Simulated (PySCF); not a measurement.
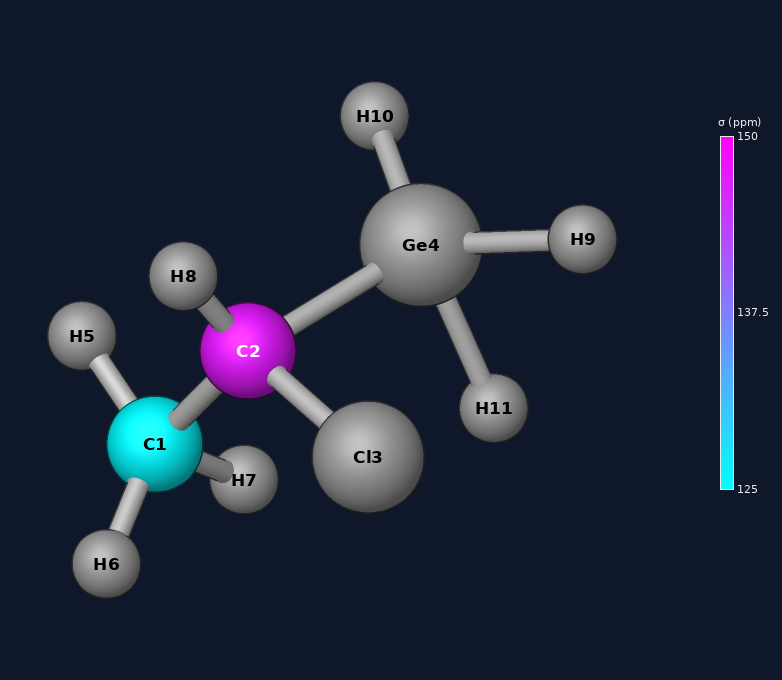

Atoms are coloured by their isotropic NMR shieldings (C only, the others grey). Geometry: a distorted geometry made from a computed GFN2-xTB structure, not a minimum. Properties computed with GIAO PBE0/pcSseg-1 NMR shielding, non-relativistic, gas phase (PySCF 2.14.0).

Give the isotropic NMR shieldings of the C atoms atom by atom.

| atom | σ (ppm) |
| --- | --- |
| C1 | 125.6 |
| C2 | 147.3 |

Timing: the PBE0/pcSseg-1 NMR shielding run behind this (11 atoms in its input) took 19 s (wall time) on one thread (processor not recorded).
